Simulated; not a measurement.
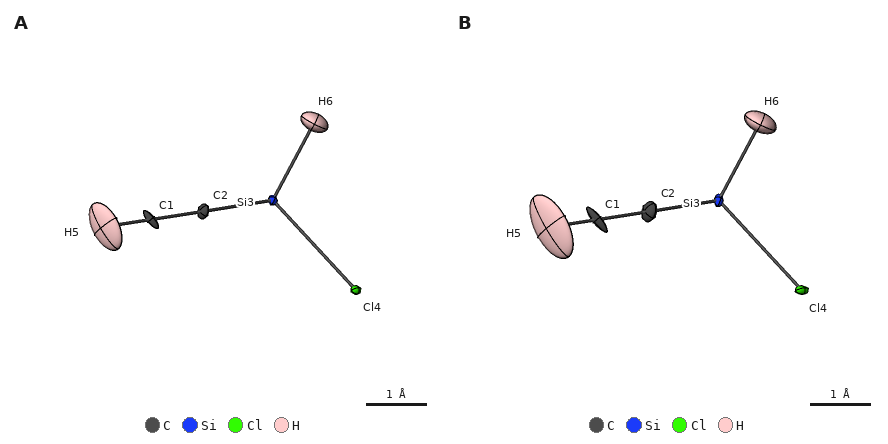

Displacement ellipsoids at the 50 % level, from the internal vibrations of the free molecule (harmonic, no overall translation or rotation; no half-axis is drawn under 0.075 Å). Charge 0, doublet. Vibrations computed with UKS PBE0-D4/def2-TZVP. One panel is for 298 K, the other for 600 K.

Which panel is for 600 K?

Answer. B.

How much does the mean-square displacement of C1 grow, and why?

Answer. U_eq goes from 0.0061 to 0.0115 Å², a factor of 1.9. Modes below kT (417 cm⁻¹ at 600 K) grow about in proportion to T, and the lowest lies at 118 cm⁻¹; the mean-square amplitude of a mode is its zero-point value times coth(ħω/2kT), which comes close to 1 only above about 3kT.

Time and hardware: the PBE0-D4/def2-TZVP vibrational analysis behind this (6 atoms in its input) took 2.8 min on 2 threads (processor not recorded). The program was a development build.
